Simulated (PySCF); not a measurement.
# Single-point calculation of GaNH$_{3}$BrO (charge +1)

System: GaNH$_{3}$BrO, charge +1, multiplicity 2.
Method: PBE/def2-SVP, UKS (PySCF 2.14.0).

The run did not end well. The geometry is that of the parent species in another charge or spin state. The geometry comes from this level: GFN2-xTB.

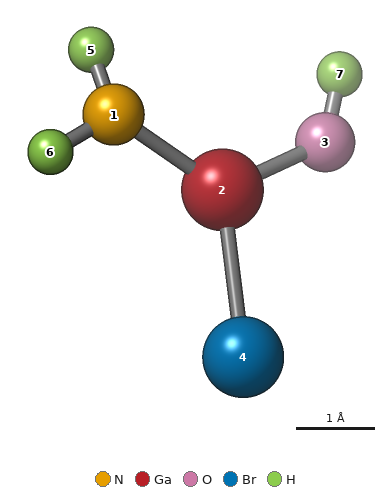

**Figure 1.** The structure as given in the input (ball-and-stick view, seen at a tilt; atoms are numbered from 1 in the order of the input). Sticks mark near contacts. Bond lengths as drawn: Br–Ga 2.25 Å, Ga–N 1.83 Å, Ga–O 1.73 Å, H–N 1.01 Å and H–O 0.95 Å.

Input (job.py):
```python
from pyscf import gto, dft

mol = gto.M(
    atom='''
N     -0.478300     1.211460     0.380200
Ga    -0.158910    -0.491140    -0.220930
O      1.281140    -1.410350     0.046650
Br    -1.770650    -1.698340    -1.232490
H      0.296980     1.845390     0.529740
H     -1.262330     1.728170     0.002020
H      2.092080    -1.185190     0.494810
''',
    basis='def2-svp',
    max_memory=1860,
    verbose=3,
    spin=1,
    charge=1,
)

ks = dft.UKS(mol, xc='pbe')
ks.conv_tol = 1e-10
ks.grids.level = 4
ks.kernel()

e_tot = ks.e_tot
print('E = %.10f Eh' % e_tot)
```

Launch command:
```bash
OMP_NUM_THREADS=1 python job.py
```

Log:
```
WARN: HOMO -0.305857201433012 >= LUMO -0.305857201433014

SCF not converged.
SCF energy = -4629.0628961145 after 50 cycles  <S^2> = 0.75459491  2S+1 = 2.0045896
E = -4629.0628961145 Eh
```

What the run reported:

- outcome: not converged
- total energy: −4629.062896 hartree
- basis functions: 107
- ⟨S²⟩: 0.755
- hardware: 1 thread of Arm Neoverse V1, 24 GiB of memory available, shared host
- wall time: 95 s
- peak memory: 0.59 GiB

Diagnosis:

The run did not converge. Its last values are not results. The record of the run, not the program, notes: dipole of an ion depends on the origin.
